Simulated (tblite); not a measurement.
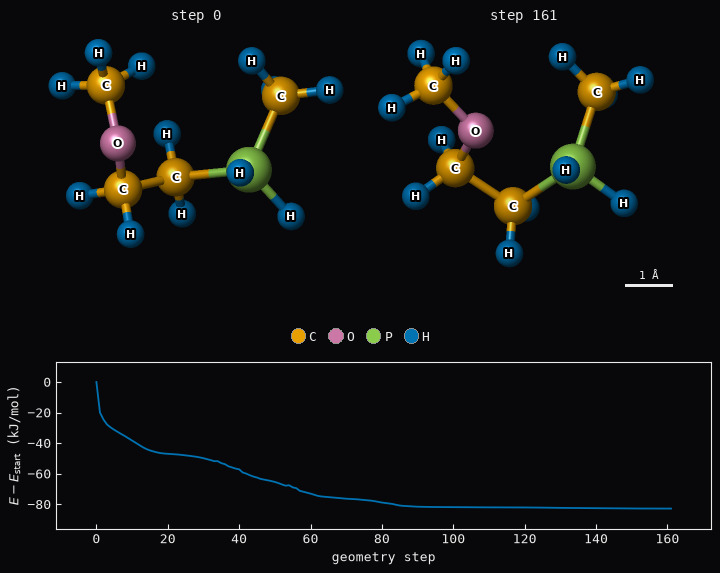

First and last geometry of a relaxation of C$_{4}$H$_{12}$OP (charge +1), with the history of the run. The picture is a ball-and-stick view, seen at a tilt.

These are results of tblite 0.8.0, GFN2-xTB geometry optimisation, gas phase, not measurements. 

What do the curves and the structures tell?

Answer. It converged. The atom that moves furthest after the best rigid fit is an H atom (1.82 Å). By element the largest moves are H 1.82 Å, O 0.87 Å, C 0.82 Å, P 0.12 Å. Some distances before and after: O–P 3.059 → 2.286 Å, C–O 1.359 → 1.418 Å, H–P 1.437 → 1.386 Å, C–H 1.136 → 1.088 Å. Bond angles that change, for instance: C–P–C 106.4° → 117.3°, O–C–C 110.7° → 101.1°, H–P–H 111.0° → 102.1°. Among other motions, groups turn about C–O by about 115°, C–C by about 75°, C–P by about 65°. The energy falls by 82.8 kJ/mol in 161 geometry steps. Cost: 0.94 s on 1 thread of Arm Neoverse V1, with other jobs on the host.
